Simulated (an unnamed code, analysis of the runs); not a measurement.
# Scatterers in a linear Sn chain, part 5 of 5

Wanted: T(E), conductance and thermopower of the chain with each of a few defects.

unnamed code; DFT LDA, plane waves, PAW; relaxation of a chain's period (the session's first sound run).

So far, transmission at the energy nearest the Fermi level, one spin: step 5 (transmission between the leads, defect S placed at the side, bridge site) 0.965; step 8 (transmission between the leads, defect O set into the chain) 1.39.

## 9. Conductance and thermopower from T(E)

This step: Landauer integrals over the computed T(E), interpolated linearly between its energies (analysis of the runs above).

This step gave:

```yaml
conductance_at_300_k_interpolated_from_t_e: 1.386 G₀
thermopower_at_300_k: -0.9924 μV/K
lorenz_number_over_l0: 0.9858
```

T(E) held rigid; rough near sharp steps of T(E). The conductance at 300 K by shift of the leads' level:

| shift of the leads' level (eV) | conductance at 300 K (G₀) |
| --- | --- |
| -1.6 | 0.521 |
| -1.4 | 0.519 |
| -1.2 | 0.515 |
| -1.0 | 0.516 |
| -0.8 | 0.644 |
| -0.6 | 0.729 |
| -0.4 | 0.930 |
| -0.2 | 1.23 |
| 0.0 | 1.39 |
| 0.2 | 1.34 |
| 0.4 | 1.22 |
| 0.6 | 1.12 |
| 0.8 | 1.05 |
| 1.0 | 1.01 |
| 1.2 | 0.960 |
| 1.4 | 0.909 |
| 1.6 | 0.855 |

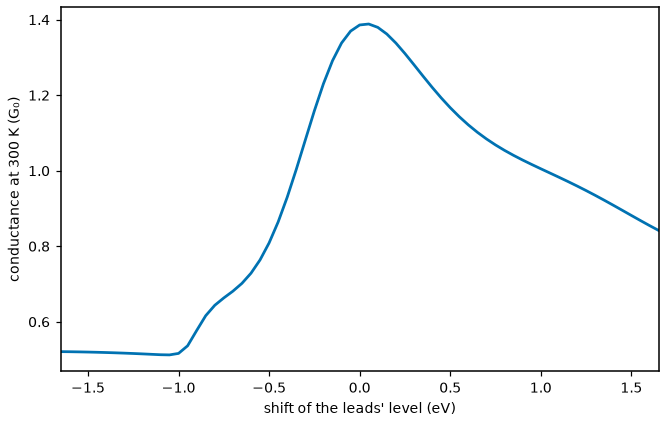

Conductance at 300 K against shift of the leads' level.

T(E) held rigid; rough near sharp steps of T(E). The thermopower at 300 K by shift of the leads' level:

| shift of the leads' level (eV) | thermopower at 300 K (μV/K) |
| --- | --- |
| -1.50 | 0.149 |
| -1.25 | 0.280 |
| -1.00 | -3.20 |
| -0.75 | -4.12 |
| -0.50 | -9.10 |
| -0.25 | -9.41 |
| 0.00 | -0.992 |
| 0.25 | 3.21 |
| 0.50 | 3.13 |
| 0.75 | 2.08 |
| 1.00 | 1.64 |
| 1.25 | 1.91 |
| 1.50 | 2.25 |

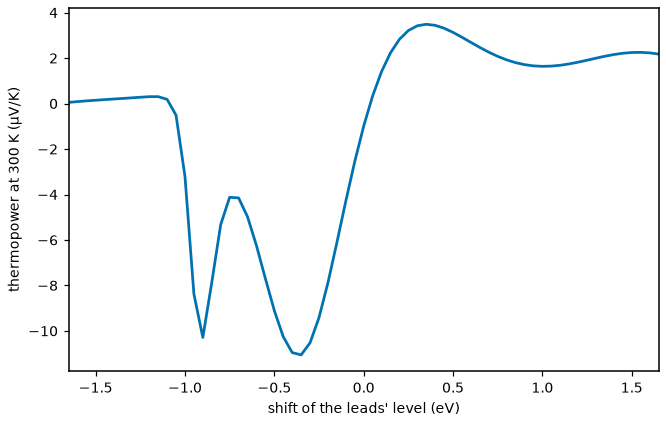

Thermopower at 300 K against shift of the leads' level.

The two levels move by half the bias each and T(E) is held rigid. The current from the zero-bias T(E) by bias:

| bias (V) | current from the zero-bias T(E) (μA) |
| --- | --- |
| 0.000 | 0 |
| 0.100 | 10.7 |
| 0.200 | 21.3 |
| 0.300 | 31.8 |
| 0.400 | 41.9 |
| 0.500 | 51.6 |
| 0.600 | 61.0 |
| 0.700 | 69.9 |
| 0.800 | 78.5 |
| 0.900 | 86.6 |
| 1.000 | 94.4 |
| 1.100 | 102 |
| 1.200 | 109 |
| 1.300 | 116 |
| 1.400 | 123 |
| 1.500 | 130 |
| 1.600 | 137 |
| 1.700 | 143 |
| 1.800 | 149 |
| 1.900 | 156 |
| 2.000 | 162 |

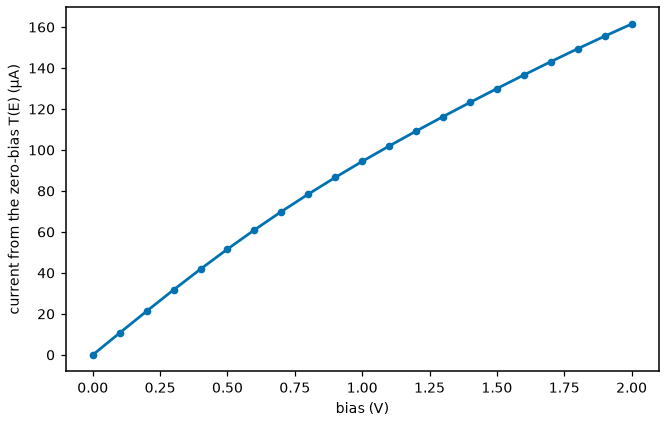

Current from the zero-bias T(E), plotted against bias.

The thermopower is -0.992 μV/K. The Lorenz ratio is 0.99, where the Wiedemann-Franz law gives 1. Moving the level by up to 0.1 eV either way gives -4.3 to 1.4 μV/K.

## 10. A repeat with changed settings

This step: DFT LDA, plane waves, PAW; transmission of a junction in a chain; changed: crystal.symmetry = {"detect": false}, scf.eigensolver.kind = "davidson", basis.precision = "f64", scf.occupations.width = null, scf.occupations.method = "tetrahedron_uncorrected" (unnamed code).

System of this step: linear Sn chain, S placed at the side, bridge site. The cell holds 13 atoms: 12 Sn and 1 S. Its edges and angles: a = 7.500 Å, b = 7.500 Å, c = 31.922 Å, α = 90.0°, β = 90.0°, γ = 90.0°. Regions: held atoms, 7 atoms (7 Sn); free atoms, 6 atoms (5 Sn and 1 S). Vacuum lies along a and b. The structure's axis is c.

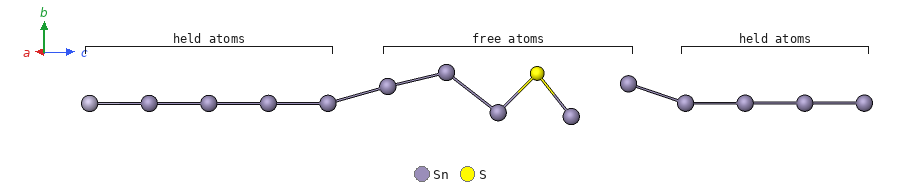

The cell of this step (tin purple, sulfur yellow). Some periodic images of atoms are drawn too.

The atoms of the transmission run (S placed at the side, bridge site) are kept and the input is varied, to see whether the result depends on it.

input.yaml reads:

```yaml
crystal:
  lattice:
    - [7.5, 0.0, 0.0]
    - [0.0, 7.5, 0.0]
    - [0.0, 0.0, 31.9224208059]
  atoms:
    - { symbol: Sn, position: [0.5, 0.5, 0.0] }
    - { symbol: Sn, position: [0.5, 0.5, 0.083333333] }
    - { symbol: Sn, position: [0.5, 0.5, 0.166666667] }
    - { symbol: Sn, position: [0.5, 0.5, 0.25] }
    - { symbol: Sn, position: [0.5, 0.5994140744, 0.3336080506] }
    - { symbol: Sn, position: [0.5, 0.6815867411, 0.415735862] }
    - { symbol: Sn, position: [0.5, 0.4444174306, 0.4879693931] }
    - { symbol: Sn, position: [0.5, 0.4216475983, 0.5901551999] }
    - { symbol: Sn, position: [0.5, 0.6144710319, 0.6702836746] }
    - { symbol: Sn, position: [0.5, 0.5, 0.75] }
    - { symbol: Sn, position: [0.5, 0.5, 0.833333333] }
    - { symbol: Sn, position: [0.5, 0.5, 0.916666667] }
    - { symbol: S, position: [0.5, 0.6760713803, 0.5424709356] }
  symmetry: { detect: false }
kpoints:
  mp_grid: { grid: [1, 1, 4] }
scf:
  occupations: { method: tetrahedron_uncorrected }
  eigensolver: { kind: davidson }
hamiltonian:
  xc: lda
output:
  transmission:
    e_range: [-2, 2]
    de: 0.035
    kmesh: [1, 1]
    reduced_basis: true
    leads: [[11, 0]]
  dos: { projected: true, e_range: [-4, 3] }
  write_potential: true
  write_density: true
  volumetric_format: npy
basis:
  precision: f64
```

Launch:

```console
dft run input.yaml --threads 4 --pin off --max-ram 8192MiB --backend cpu --events-out ev --progress --plain --runs-dir out
```

Numbers of over 12 decimals in the logs are rounded to 6 here.

The program printed:

```text
Engine: dft, aarch64-unknown-linux-gnu
Pseudopotentials: kind: paw
Pseudopotential: Sn, paw, valence charge 14, recommended cutoff 420 eV (normal), Sn.paw
Pseudopotential: S, paw, valence charge 6, recommended cutoff 420 eV (normal), S.paw
Functional definition: SPW92
  exchange = slater_x
  correlation = pw_c
davidson cushion auto → on  (no smearing: the cushion is to keep the highest requested band from converging to the state above it; pin scf.eigensolver.cushion to override)
Crystal: 13 atoms, lattice volume = 1795.636 Å³
Basis set: ecut = 420 eV, 35195 PW (Γ)
Bands: 105, of which v1, the nominal top of the filled ones, is band 87 counted from 1 (86 counted from 0)
Symmetry: 1 space group operations
k-points: 3 of 4 (time reversal used)
Non-local potential: Sn, projectors of the file, l = 0: 2, l = 1: 2, l = 2: 2, l = 3: 2
Non-local potential: S, projectors of the file, l = 0: 2, l = 1: 2, l = 2: 2
PAW form: soft (Blöchl's): semilocal exchange-correlation on the pseudo side does not see the compensation charge
PAW frozen core: Sn, regenerated for the run's functional, and the local potential with it (the file was generated under x = pbe(κ = 0.804, μ = 0.219515), c = pbe(β = 0.066725))
PAW frozen core: S, regenerated for the run's functional, and the local potential with it (the file was generated under x = pbe(κ = 0.804, μ = 0.219515), c = pbe(β = 0.066725))
PAW one-centre angular grid: Sn, 590 points (default); XC on 64 Gauss nodes
PAW one-centre angular grid: S, 110 points (default); XC on 64 Gauss nodes
Initial density: superposition of atomic densities (neutral atoms: chi_scale 0, normalization atom), corrected by the library's trained network
Initial wavefunctions: pseudopotential atomic-orbital guess
Functional: x = slater, c = lda
SCF iter   1: F=—  HF=-71405.713508 eV  |F-HF|=—  |Δ(HF+E_count)|=         —  Δρ=4.31e-3  dr2=2.11e0  ethr=1.77e-3  ⟨swp⟩=14.3  Hψ=1548  notcnv=0
preconditioner: auto → Resta (q_TF=auto, 1.849 Å⁻¹)  ε∞=2.3  [insulator: Δε(μ)=0.101 eV  Ē_g=5.453 eV  n_scr=174 (ndim 8)  ℏωp=6.3 eV  f_vac=0.616  ε∞_Penn≈2.3  vacuum switching on, ρ_ref=2.2e-3 e/Å³]
SCF iter   2: F=—  HF=-71410.773232 eV  |F-HF|=—  |Δ(HF+E_count)|=    5.06e0  Δρ=1.57e-2  dr2=2.45e2  ethr=1.21e-3  ⟨swp⟩=8.7  Hψ=847  notcnv=0  defer=3  recentre
SCF iter   3: F=—  HF=-71405.698044 eV  |F-HF|=—  |Δ(HF+E_count)|=    5.08e0  Δρ=3.86e-3  dr2=2.35e0  ethr=1.21e-3  ⟨swp⟩=6.3  Hψ=739  notcnv=0
SCF iter   4: F=—  HF=-71405.631572 eV  |F-HF|=—  |Δ(HF+E_count)|=   6.65e-2  Δρ=3.23e-3  dr2=4.87e-1  ethr=1.21e-3  ⟨swp⟩=2.7  Hψ=696  notcnv=0  defer=1
SCF iter   5: F=—  HF=-71405.589032 eV  |F-HF|=—  |Δ(HF+E_count)|=   4.25e-2  Δρ=2.35e-3  dr2=2.07e-1  ethr=2.80e-4  ⟨swp⟩=2.7  Hψ=695  notcnv=0  defer=1
SCF iter   6: F=—  HF=-71405.576195 eV  |F-HF|=—  |Δ(HF+E_count)|=   1.28e-2  Δρ=1.49e-3  dr2=2.75e-1  ethr=1.19e-4  ⟨swp⟩=4.0  Hψ=709  notcnv=0  defer=1
SCF iter   7: F=—  HF=-71405.569528 eV  |F-HF|=—  |Δ(HF+E_count)|=   6.67e-3  Δρ=8.22e-4  dr2=6.42e-2  ethr=1.19e-4  ⟨swp⟩=2.3  Hψ=694  notcnv=0
SCF iter   8: F=—  HF=-71405.567918 eV  |F-HF|=—  |Δ(HF+E_count)|=   1.61e-3  Δρ=3.78e-4  dr2=1.88e-2  ethr=3.69e-5  ⟨swp⟩=4.0  Hψ=736  notcnv=0
SCF iter   9: F=—  HF=-71405.575101 eV  |F-HF|=—  |Δ(HF+E_count)|=   7.18e-3  Δρ=5.44e-4  dr2=1.71e-2  ethr=1.08e-5  ⟨swp⟩=4.0  Hψ=767  notcnv=0
SCF iter  10: F=—  HF=-71405.573341 eV  |F-HF|=—  |Δ(HF+E_count)|=   1.76e-3  Δρ=4.19e-4  dr2=9.24e-3  ethr=9.85e-6  ⟨swp⟩=2.0  Hψ=693  notcnv=0
[...]
SCF iter  91: F=—  HF=-71405.571140 eV  |F-HF|=—  |Δ(HF+E_count)|=   1.80e-5  Δρ=4.88e-4  dr2=1.66e-2  ethr=8.02e-8  ⟨swp⟩=2.0  Hψ=693  notcnv=0  recentre
SCF iter  92: F=—  HF=-71405.571252 eV  |F-HF|=—  |Δ(HF+E_count)|=   1.13e-4  Δρ=4.95e-4  dr2=1.71e-2  ethr=8.02e-8  ⟨swp⟩=2.0  Hψ=693  notcnv=0
SCF iter  93: F=—  HF=-71405.570942 eV  |F-HF|=—  |Δ(HF+E_count)|=   3.11e-4  Δρ=4.77e-4  dr2=1.57e-2  ethr=8.02e-8  ⟨swp⟩=2.0  Hψ=693  notcnv=0
SCF iter  94: F=—  HF=-71405.571186 eV  |F-HF|=—  |Δ(HF+E_count)|=   2.44e-4  Δρ=7.98e-5  dr2=4.39e-4  ethr=8.02e-8  ⟨swp⟩=3.0  Hψ=761  notcnv=0
SCF iter  95: F=—  HF=-71405.570874 eV  |F-HF|=—  |Δ(HF+E_count)|=   3.12e-4  Δρ=4.70e-4  dr2=1.53e-2  ethr=8.02e-8  ⟨swp⟩=2.3  Hψ=694  notcnv=0  recentre
SCF iter  96: F=—  HF=-71405.570902 eV  |F-HF|=—  |Δ(HF+E_count)|=   2.84e-5  Δρ=4.72e-4  dr2=1.55e-2  ethr=8.02e-8  ⟨swp⟩=2.0  Hψ=693  notcnv=0
SCF iter  97: F=—  HF=-71405.571208 eV  |F-HF|=—  |Δ(HF+E_count)|=   3.06e-4  Δρ=8.74e-5  dr2=5.44e-4  ethr=8.02e-8  ⟨swp⟩=2.3  Hψ=694  notcnv=0
SCF iter  98: F=—  HF=-71405.571178 eV  |F-HF|=—  |Δ(HF+E_count)|=   3.02e-5  Δρ=7.70e-5  dr2=4.10e-4  ethr=8.02e-8  ⟨swp⟩=2.0  Hψ=693  notcnv=0
SCF iter  99: F=—  HF=-71405.571168 eV  |F-HF|=—  |Δ(HF+E_count)|=   9.67e-6  Δρ=7.31e-5  dr2=3.67e-4  ethr=8.02e-8  ⟨swp⟩=2.0  Hψ=693  notcnv=0
SCF iter 100: F=—  HF=-71405.571169 eV  |F-HF|=—  |Δ(HF+E_count)|=   2.31e-7  Δρ=7.31e-5  dr2=3.68e-4  ethr=8.02e-8  ⟨swp⟩=2.0  Hψ=693  notcnv=0
Error: did not converge after 100 iterations: dr2 = 3.68e-4 (threshold 1.00e-7), under the density mixer `msr1`, which `scf.mixing.algorithm: auto` chose by the deck's other keys (type `scf.mixing.algorithm: msr1` to keep it); raise `scf.max_iter`, which need not help a stalled SCF, or adjust the mixing (`scf.mixing`) or, under a smearing, its width (`scf.occupations.width`, in either direction: another width is another result) — the other mixer that `auto` picks from is left to try (`scf.mixing.algorithm: broyden`); it can need more iterations, either can converge an SCF that the other leaves open, and the two can end on different states; [rest of the remark cut]
```

Wall time 2.3 min (4 threads of Arm Neoverse V2, shared host); peak memory 2.5 GiB.

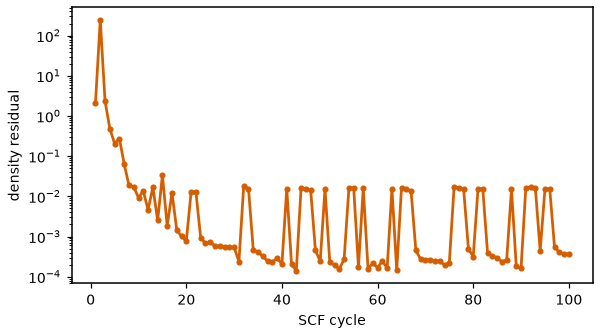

Residual by cycle in this run.

The run stopped without converging, so none of its numbers is a property of the system.

After 100 cycles the residual stands at 3.7e-4, against 1.9e-4 at cycle 51 and a least value of 1.4e-4.

The program's message: “Error: did not converge after 100 iterations: dr2 = 3.68e-4 (threshold 1.00e-7), under the density mixer `msr1`, which `scf.mixing.algorithm: auto` chose by the deck's other keys (type `scf.mixing.alg …”

## 11. What came out

```json
{
 "conductance of the perfect wire": "3.00 G₀",
 "conductance, S placed at the side, bridge site": "0.961 G₀",
 "thermopower, S placed at the side, bridge site": "5.03 μV/K",
 "conductance, O set into the chain": "1.39 G₀",
 "thermopower, O set into the chain": "-0.992 μV/K"
}
```

What this shows: The lowest conductance comes with S placed at the side, bridge site (0.961 G₀) and the highest with O set into the chain (1.39 G₀). With S placed at the side, bridge site, 32 % of the conductance of that run's own lead (3.00 G₀) is left. With O set into the chain, 46 % of the conductance of that run's own lead (3.00 G₀) is left. Transport is coherent and elastic here: the atoms are frozen, so scattering by vibrations plays no part. With S placed at the side, bridge site several atoms of the wire itself moved far in the relaxation, so the changed stretch between the held leads may scatter as well as the defect. Adsorbates are named by the site where they were placed; the distances after each relaxation show where they ended. The free region is short: held atoms still bear up to 0.6 eV/Å after a relaxation, and in that cell it isn't centred on the defect. In 2 runs the program finds the step of the lead's Hamiltonian too large, so longer leads may change the transmission. One term of the program's error estimate for a conductance, of a junction or of the perfect wire, reaches 10 % in this session. The lead's cell of one atom keeps the chain straight and evenly spaced; a zigzag or dimerised form may lie lower.

[Logs are printed without paths, hosts, clocks, repeated set-up lines and the standing remarks that a program may print on its own settings, such as how far it seeks lower states.]

[Hosts, paths, dates, database ids (printed as entryN), source tags and the programs' standing remarks are cut or masked in the printed files.]
